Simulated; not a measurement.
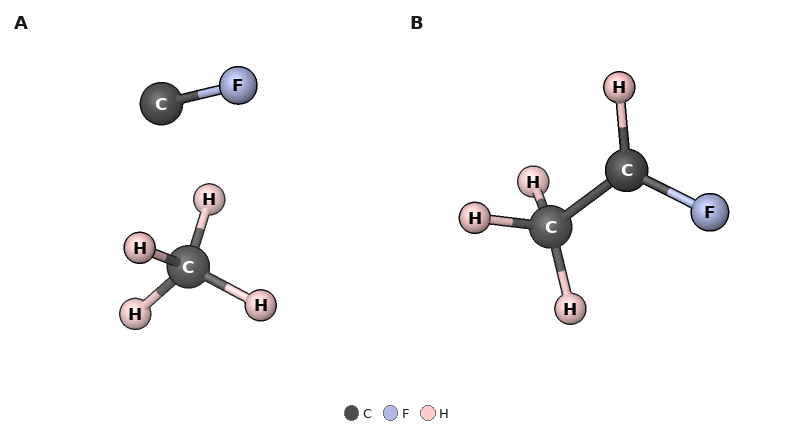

2 stationary structures of one formula. Charge +1, singlet. Geometries: PBE-D4/def2-SVP. Electronic energies: PBE-D4/def2-SVP, without zero-point energy. No frequency run is at hand to confirm each as a minimum. Each is one conformer, not always the lowest.

> Which structure is the most stable?

B is lowest (Cs); A lies 3.629 eV above it (Cs).

Of two timed runs behind this (inputs of 7 atoms), the shorter took 10 s of wall time and the longer 24 s, on 2 threads of Arm Neoverse V1. The hosts were shared, and the program was a development build.
